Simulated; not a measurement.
**CHAlBF: density, localisation and related maps**

Input file:

```
basis:
  gaussian:
    orbitals: def2-TZVPD
crystal:
  periodic: [false, false, false]
  atoms:
    - {symbol: C, position_ang: [0.532027, 0.085548, -0.631658]}
    - {symbol: Al, position_ang: [-0.989811, -0.766374, -0.285350]}
    - {symbol: B, position_ang: [0.881253, -0.743541, -1.682087]}
    - {symbol: F, position_ang: [-2.434248, -1.389991, 0.218698]}
    - {symbol: H, position_ang: [1.336327, -1.347569, -2.599488]}
hamiltonian:
  xc: pbe0
output:
  forces: true
  orbitals: {seedname: orbitals}
```

Run with:

```sh
dft run input.yaml --threads 1 --pin off --max-ram 2610MiB --events-out events.jsonl --progress --plain --runs-dir runs
```

Geometry: B3LYP-D3(BJ)/def2-SVP.

Computed with an electronic-structure code, isolated molecule in a Gaussian basis; Kohn-Sham density functional theory, functional PBE0.

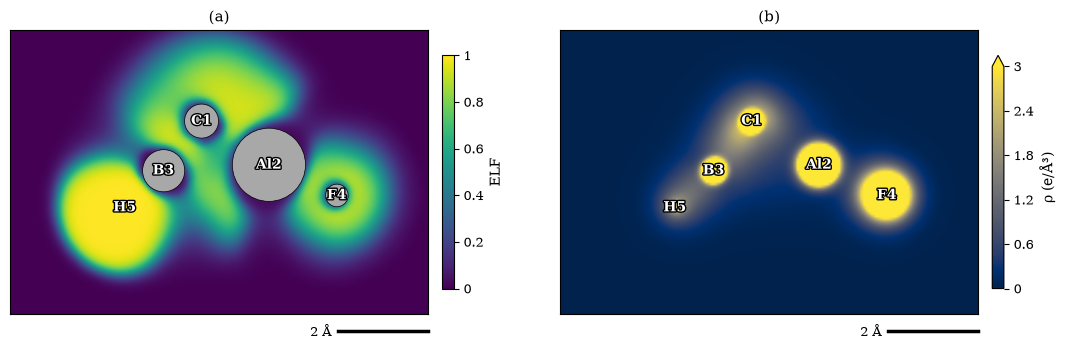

Figure 1. (a) ELF; (b) total electron density on the molecular plane. Grey discs cover the atomic cores in the ELF map.

### Read the bonding off the picture.

The section cuts through C, Al, B, F and H sites.
C–B (1.38 Å): ρ at the midpoint is about 1.8 e/Å³; the ELF peaks at about 0.90 between the atoms, as expected for a covalent bond.
Al–F (1.65 Å): ρ at the midpoint is about 0.91 e/Å³; the ELF peaks at about 0.85 in the valence shell of F, 0.5 Å from its nucleus, and is about 0.35 at the midpoint.
C–Al (1.78 Å): the density is about 0.73 e/Å³ at the midpoint; the ELF peaks at about 0.70 in the valence shell of C, 0.7 Å from its nucleus, and is about 0.50 at the midpoint.
Al–B (2.34 Å): the density is about 0.55 e/Å³ at the midpoint; the ELF peaks at about 0.75 in the valence shell of B, 0.8 Å from its nucleus, and is about 0.70 at the midpoint.
B–H (1.19 Å): ρ is about 1.3 e/Å³ halfway; the ELF climbs to about 1 towards the hydrogen, as it does in any bond to H; a covalent bond by its length.
The ELF also peaks beside F4, away from the bonds: lone-pair regions.

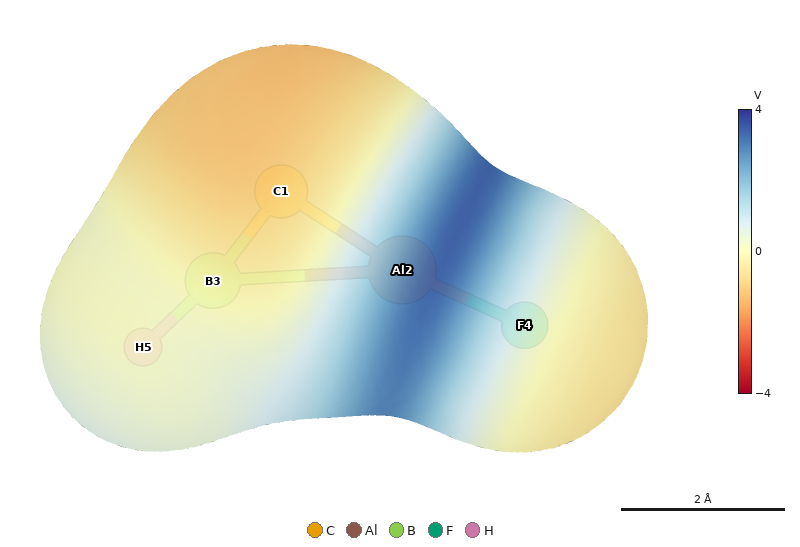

Figure 2. The electrostatic potential painted on the density surface at 0.002 e/bohr³, seen across its widest extent; the colour scale runs from red (negative) to blue (positive).

### Which sites attract a positive test charge, and which a negative one?

A positive charge is drawn to the negative regions and a negative charge to the positive ones. The most negative region (about −1.2 V) lies over C1, the most positive (about +3.4 V) over Al2.

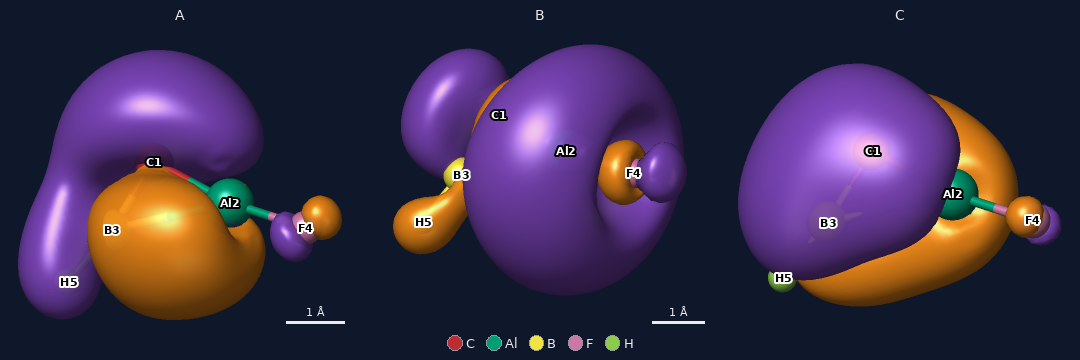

Figure 3. Three frontier orbitals at ±0.06 Å⁻³ᐟ² (orange and purple are the two phases), in no order.

### Order the three orbitals by energy and name them.

A is the HOMO−1 (−7.92 eV). It lies mainly on C1 (about 55 %), B3 (about 25 %) and Al2 (about 20 %); it is symmetric in the molecular plane (an in-plane orbital: σ, lone-pair or in-plane π type). C is the HOMO (−7.26 eV). It lies mainly on C1 (about 50 %), B3 (about 30 %) and Al2 (about 20 %); it changes sign across the molecular plane (π type); π-bonding across C1–Al2, C1–B3 and Al2–B3. B is the LUMO (−2.25 eV). By Hirshfeld shares it lies mainly on Al2 (about 65 %), C1 (about 20 %), F4 (about 10 %) and B3 (about 10 %); it is symmetric in the molecular plane (an in-plane orbital: σ, lone-pair or in-plane π type).

### What is the HOMO–LUMO gap?

5.01 eV between the orbital energies.

The run behind this (5 atoms in its input) took 12 s of wall time on one thread of AMD EPYC (Zen 3). The host was shared, and the program was a development build.
